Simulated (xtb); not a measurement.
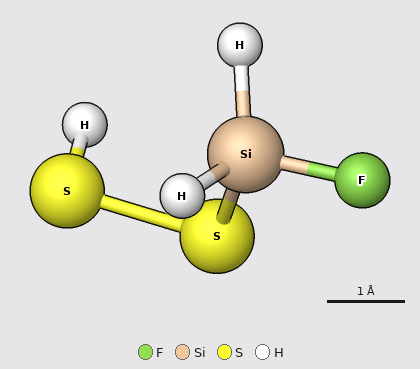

**Figure 1.** The structure as given in the input (ball-and-stick view, seen at a tilt).

## SiH$_{3}$S$_{2}$F: property calculation

SiH$_{3}$S$_{2}$F, computed with GFN2-xTB (xtb 6.7.1).

The geometry was optimised with GFN2-xTB.

## Input file (struc.sdf)
```

     RDKit          3D

  7  6  0  0  0  0  0  0  0  0999 V2000
   -2.1355    1.1707   -0.1149 F   0  0  0  0  0  0  0  0  0  0  0  0
   -0.6003    0.8173    0.1581 Si  0  0  0  0  0  4  0  0  0  0  0  0
   -0.2248   -0.9291   -1.0511 S   0  0  0  0  0  0  0  0  0  0  0  0
    1.7500   -1.2254   -0.5308 S   0  0  0  0  0  0  0  0  0  0  0  0
    0.1951    1.9244   -0.3242 H   0  0  0  0  0  0  0  0  0  0  0  0
   -0.4828    0.4597    1.5563 H   0  0  0  0  0  0  0  0  0  0  0  0
    1.5595   -2.2856    0.2610 H   0  0  0  0  0  0  0  0  0  0  0  0
  2  1  1  0
  3  2  1  0
  4  3  1  0
  5  2  1  0
  6  2  1  0
  7  4  1  0
M  END
$$$$
```

## File detailed.inp
```
$chrg 0
$spin 0
$end
```

Run on 1 thread of Arm Neoverse V1, 24 GiB of memory available, shared host.

Launched with:
```bash
xtb struc.sdf --gfn 2 -I detailed.inp --fod > run.log
```

## Log
```
* xtb version 6.7.1
   ID    Z sym.   atoms
    1    9 F      1
    2   14 Si     2
    3   16 S      3, 4
    4    1 H      5-7

           -------------------------------------------------
          |                Calculation Setup                |
           -------------------------------------------------

          program call               : xtb struc.sdf --gfn 2 -I detailed.inp --fod
          coordinate file            : struc.sdf
          omp threads                :                     1

           -------------------------------------------------
          |                 G F N 2 - x T B                 |
           -------------------------------------------------

      * Hamiltonian:
        H0-scaling (s, p, d)           1.850000    2.230000    2.230000
        zeta-weighting                 0.500000
      * Dispersion:
        s8                             2.700000
        a1                             0.520000
        a2                             5.000000
        s9                             5.000000
      * Repulsion:
        kExp                           1.500000    1.000000
        rExp                           1.000000
      * Coulomb:
        alpha                          2.000000
        third order                    shell-resolved
        anisotropic                    true
        a3                             3.000000
        a5                             4.000000
        cn-shift                       1.200000
        cn-exp                         4.000000
        max-rad                        5.000000

          ...................................................
          :                      SETUP                      :
          :.................................................:
          :  # basis functions                  37          :
          :  # atomic orbitals                  34          :
          :  # shells                           14          :
          :  # electrons                        26          :
          :  max. iterations                   250          :
          :  Hamiltonian                  GFN2-xTB          :
          :  restarted?                      false          :
          :  GBSA solvation                  false          :
          :  PC potential                    false          :
          :  electronic temp.         5000.0000000     K    :
          :  accuracy                    1.0000000          :
          :  -> integral cutoff          0.2500000E+02      :
          :  -> integral neglect         0.1000000E-07      :
          :  -> SCF convergence          0.1000000E-05 Eh   :
          :  -> wf. convergence          0.1000000E-03 e    :
          :  Broyden damping             0.4000000          :
          :  net charge                          0          :
          :  unpaired electrons                  0          :
          ...................................................

 iter      E             dE          RMSdq      gap      omega  full diag
   1    -14.5507116 -0.145507E+02  0.103E+01    3.45       0.0  T
   2    -14.6294354 -0.787238E-01  0.398E+00    3.21       1.0  T
   3    -14.6322652 -0.282973E-02  0.312E+00    3.10       1.0  T
   4    -14.6397610 -0.749582E-02  0.176E+00    3.07       1.0  T
   5    -14.6383384  0.142257E-02  0.870E-01    3.08       1.0  T
   6    -14.6400331 -0.169465E-02  0.228E-01    3.07       1.0  T
   7    -14.6400380 -0.489527E-05  0.493E-02    3.08       1.0  T
   8    -14.6400383 -0.365970E-06  0.197E-02    3.08       1.9  T
   9    -14.6400384 -0.562190E-07  0.127E-02    3.08       3.0  T
  10    -14.6400385 -0.656305E-07  0.308E-03    3.08      12.3  T
  11    -14.6400385 -0.221622E-08  0.139E-03    3.08      27.1  T
  12    -14.6400385 -0.178694E-08  0.558E-04    3.08      67.7  T
  13    -14.6400385 -0.675122E-10  0.112E-04    3.08     336.3  T

   *** convergence criteria satisfied after 13 iterations ***

         #    Occupation            Energy/Eh            Energy/eV
      -------------------------------------------------------------
         1        2.0000           -0.8762685             -23.8445
       ...           ...                  ...                  ...
         7        2.0000           -0.5311571             -14.4535
         8        2.0000           -0.5170049             -14.0684
         9        1.9999           -0.4869737             -13.2512
        10        1.9997           -0.4704152             -12.8006
        11        1.9992           -0.4517921             -12.2939
        12        1.9812           -0.4022168             -10.9449
        13        1.9528           -0.3874375             -10.5427 (HOMO)
        14        0.0636           -0.2744080              -7.4670 (LUMO)
        15        0.0021           -0.2196568              -5.9772
        16        0.0014           -0.2132028              -5.8015
        17        0.0002           -0.1806256              -4.9151
        18        0.0001           -0.1672678              -4.5516
       ...           ...                  ...                  ...
        34                          0.9052102              24.6320
      -------------------------------------------------------------
                  HL-Gap            0.1130295 Eh            3.0757 eV
             Fermi-level           -0.3285025 Eh           -8.9390 eV

 SCC (total)                   0 d,  0 h,  0 min,  0.006 sec
 SCC setup                      ...        0 min,  0.000 sec (  1.058%)
 Dispersion                     ...        0 min,  0.000 sec (  0.376%)
 classical contributions        ...        0 min,  0.000 sec (  0.088%)
 integral evaluation            ...        0 min,  0.001 sec ( 14.085%)
 iterations                     ...        0 min,  0.004 sec ( 61.156%)
 molecular gradient             ...        0 min,  0.001 sec ( 21.735%)
 printout                       ...        0 min,  0.000 sec (  1.290%)

         :::::::::::::::::::::::::::::::::::::::::::::::::::::
         ::                     SUMMARY                     ::
         :::::::::::::::::::::::::::::::::::::::::::::::::::::
         :: total energy             -14.584644213399 Eh    ::
         :: gradient norm              0.008141453698 Eh/a0 ::
         :: HOMO-LUMO gap              3.075688327002 eV    ::
         ::.................................................::
         :: SCC energy               -14.640037056207 Eh    ::
         :: -> isotropic ES            0.033187978214 Eh    ::
         :: -> anisotropic ES         -0.001217975159 Eh    ::
         :: -> anisotropic XC          0.002726622424 Eh    ::
         :: -> dispersion             -0.004990833621 Eh    ::
         :: repulsion energy           0.055392842808 Eh    ::
         :: add. restraining           0.000000000000 Eh    ::
         :: total charge               0.000000001590 e     ::
         :::::::::::::::::::::::::::::::::::::::::::::::::::::

           -------------------------------------------------
          |                Property Printout                |
           -------------------------------------------------

    * Orbital Energies and Occupations

         #    Occupation            Energy/Eh            Energy/eV
      -------------------------------------------------------------
         1        2.0000           -0.8762685             -23.8445
         2        2.0000           -0.7445879             -20.2613
         3        2.0000           -0.7289643             -19.8361
         4        2.0000           -0.6778199             -18.4444
         5        2.0000           -0.5372444             -14.6192
         6        2.0000           -0.5359347             -14.5835
         7        2.0000           -0.5311571             -14.4535
         8        2.0000           -0.5170049             -14.0684
         9        1.9999           -0.4869737             -13.2512
        10        1.9997           -0.4704152             -12.8006
        11        1.9992           -0.4517921             -12.2939
        12        1.9812           -0.4022168             -10.9449
        13        1.9528           -0.3874375             -10.5427 (HOMO)
        14        0.0636           -0.2744080              -7.4670 (LUMO)
        15        0.0021           -0.2196568              -5.9772
        16        0.0014           -0.2132028              -5.8015
        17        0.0002           -0.1806256              -4.9151
        18        0.0001           -0.1672678              -4.5516
        19        0.0000           -0.0861223              -2.3435
        20        0.0000           -0.0753896              -2.0515
        21                         -0.0556820              -1.5152
        22                         -0.0358235              -0.9748
        23                         -0.0243843              -0.6635
        24                         -0.0133744              -0.3639
       ...                                ...                  ...
        34                          0.9052102              24.6320
      -------------------------------------------------------------
                  HL-Gap            0.1130295 Eh            3.0757 eV
             Fermi-level           -0.3285025 Eh           -8.9390 eV

     #   Z          covCN         q      C6AA      α(0)
     1   9          0.705    -0.251    11.788     4.054
     2  14          3.462     0.572   100.471    19.494
     3  16          1.850    -0.221   150.464    20.646
     4  16          1.937    -0.197   149.405    20.573
     5   1          0.923    -0.035     3.742     3.025
     6   1          0.922    -0.038     3.803     3.050
     7   1          0.922     0.168     1.275     1.766

 Mol. C6AA /au·bohr⁶  :       1818.152638
 Mol. C8AA /au·bohr⁸  :      81844.313129
 Mol. α(0) /au        :         72.606836

NFOD :     0.1345

 Loewdin FODpop      n(s)   n(p)   n(d)
     1      0.0008   0.000  0.001  0.000
     2      0.0130   0.000  0.007  0.006
     3      0.0580   0.000  0.047  0.010
     4      0.0603   0.000  0.049  0.011
     5      0.0006   0.001  0.000  0.000
     6      0.0008   0.001  0.000  0.000
     7      0.0009   0.001  0.000  0.000

Wiberg/Mayer (AO) data.
largest (>0.10) Wiberg bond orders for each atom

 ---------------------------------------------------------------------------
     #   Z sym  total        # sym  WBO       # sym  WBO       # sym  WBO
 ---------------------------------------------------------------------------
     1   9      1.221 --     2      1.128
     2  14      3.828 --     1      1.128     3      0.909     5      0.883
                             6      0.883
     3  16      2.186 --     4      1.149     2      0.909
     4  16      2.123 --     3      1.149     7      0.949
     5   1      0.997 --     2      0.883
     6   1      0.997 --     2      0.883
     7   1      0.970 --     4      0.949
 ---------------------------------------------------------------------------

molecular dipole:
                 x           y           z       tot (Debye)
 q only:        0.325       0.285       0.855
   full:        0.302       0.256       0.924       2.556
molecular quadrupole (traceless):
                xx          xy          yy          xz          yz          zz
 q only:       -3.978       0.630       3.772       0.608      -1.827       0.206
  q+dip:       -7.266       2.079       5.248       0.060      -3.875       2.018
   full:       -6.141       0.850       5.370       0.348      -3.054       0.771

 cube_pthr     :   0.050
 cube_step     :   0.400
 cube_boundoffset     :   3.000
 non-zero P (%):   0.000   nmat:       0
 Grid Boundaries (x y z) :
   6.3070207180857709        6.6365889542195760        5.9409807677467921
  -7.0355101391269503       -7.3191580304324786       -4.9862911295885448
 Total # of points       33320
 writing fod.cub
 N    (numint) :  0.000
cpu  time for cube

           -------------------------------------------------
          | TOTAL ENERGY              -14.584644213399 Eh   |
          | GRADIENT NORM               0.008141453698 Eh/α |
          | HOMO-LUMO GAP               3.075688327002 eV   |
           -------------------------------------------------

------------------------------------------------------------------------
------------------------------------------------------------------------
 total:
 *  cpu-time:     0 d,  0 h,  0 min,  0.033 sec
 * ratio c/w:     1.000 speedup
 SCF:
 *  cpu-time:     0 d,  0 h,  0 min,  0.006 sec
 * ratio c/w:     1.000 speedup
```

## File fod
```
0.00082206
    0.01303352
    0.05797048
    0.06031640
    0.00064988
    0.00083954
    0.00090968
```

## Standard error
```
normal termination of xtb
```

## Summary

| quantity | value |
| --- | --- |
| outcome | converged |
| electrons treated | 26 |
| total energy | −14.584644 hartree |
| dispersion energy | −0.004991 hartree |
| basis functions | 37 |
| HOMO | −10.54 eV |
| LUMO | −7.47 eV |
| dipole moment | 2.56 D |
| peak memory | 0.08 GiB |
